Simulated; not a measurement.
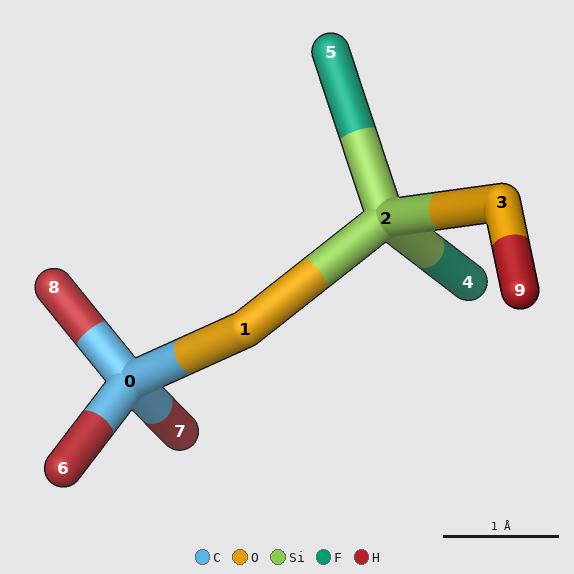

Starting geometry of the run. Atoms are numbered from 0, in the order of the input.

The calculation was set up as follows.

```yaml
crystal:
  periodic: [false, false, false]
  atoms:
    - {symbol: C, position_ang: [-0.498103, -1.207631, 0.972187]}
    - {symbol: O, position_ang: [0.459603, -0.388882, 0.326803]}
    - {symbol: Si, position_ang: [0.143359, 0.911842, -0.565988]}
    - {symbol: O, position_ang: [1.489688, 1.456325, -1.260073]}
    - {symbol: F, position_ang: [-0.972106, 0.558318, -1.632242]}
    - {symbol: F, position_ang: [-0.454132, 2.093083, 0.289545]}
    - {symbol: H, position_ang: [0.017663, -2.088693, 1.354240]}
    - {symbol: H, position_ang: [-1.278813, -1.527732, 0.276567]}
    - {symbol: H, position_ang: [-0.959402, -0.677613, 1.809788]}
    - {symbol: H, position_ang: [2.135341, 0.819685, -1.567825]}
basis:
  gaussian: {orbitals: "6-31G*"}
hamiltonian: {xc: {name: revPBE}, dispersion: d3bjatm}
md: {timestep: 2 fs, n_steps: 50, ensemble: nve, temperature: 1500, initial_velocities: maxwell_boltzmann, seed: 123}
```

Command:

```sh
dft run in.yaml --threads 4 --pin off --events-out ev --progress --plain --max-ram 10444MiB
```

Result (its end):

```
mean field -18506.12620454 eV, -680.0875941138 hartree, gradient 9.5e-6 eV, S^2 0.000000; 1 other end points of the search recorded, 0 dependent functions left out
the calculation of the forces begins
reference -18506.12624646 eV, -680.0875956544 hartree; 29, 29 occupied and 73, 73 virtual orbitals, 1075 factors
md step    50: t =   100.00 fs  T =   832.1 K  F+E_penalty+E_count = -18506.58363080 eV  E_kin = 0.860471 eV  conserved = -18505.72316021 eV  (28 SCF iters, 5 dispersion substeps)
Total energy: -18506.58367272 eV, -680.1044057596 hartree
Atom 0 at    -0.482792    -0.950312     1.011493 Å, force    -0.086845    -2.016670     3.079398 eV/Å
Atom 1 at     0.523589    -0.428827     0.138301 Å, force     0.220506    -4.397647     2.723028 eV/Å
Atom 2 at     0.162928     0.889977    -0.560443 Å, force     0.155599     1.890210    -3.243979 eV/Å
Atom 3 at     1.596562     1.253621    -1.295095 Å, force    -0.233291     0.350780     0.379220 eV/Å
Atom 4 at    -1.010111     0.728914    -1.625724 Å, force    -0.646387    -0.249078    -1.131611 eV/Å
Atom 5 at    -0.562876     1.876269     0.407075 Å, force    -0.319794     2.021724     1.655222 eV/Å
Atom 6 at    -1.341301    -0.298122     1.247377 Å, force     0.096360     0.449580    -0.523815 eV/Å
Atom 7 at    -0.038342    -1.134127     2.127155 Å, force    -0.493608     0.209359    -2.446250 eV/Å
Atom 8 at    -0.955527    -1.945480     0.681181 Å, force     0.987463     1.074440    -0.024080 eV/Å
Atom 9 at     1.576271     2.168880    -1.596008 Å, force     0.319997     0.667302    -0.467134 eV/Å
Dipole moment:    -0.081345     0.171440     0.165169 e Å
```

The calculation finished and met its thresholds.

Cost: the run behind this (10 atoms in its input) took 44 s of wall time on 4 threads of Arm Neoverse V2. The host was shared with other jobs. The program was a development build.
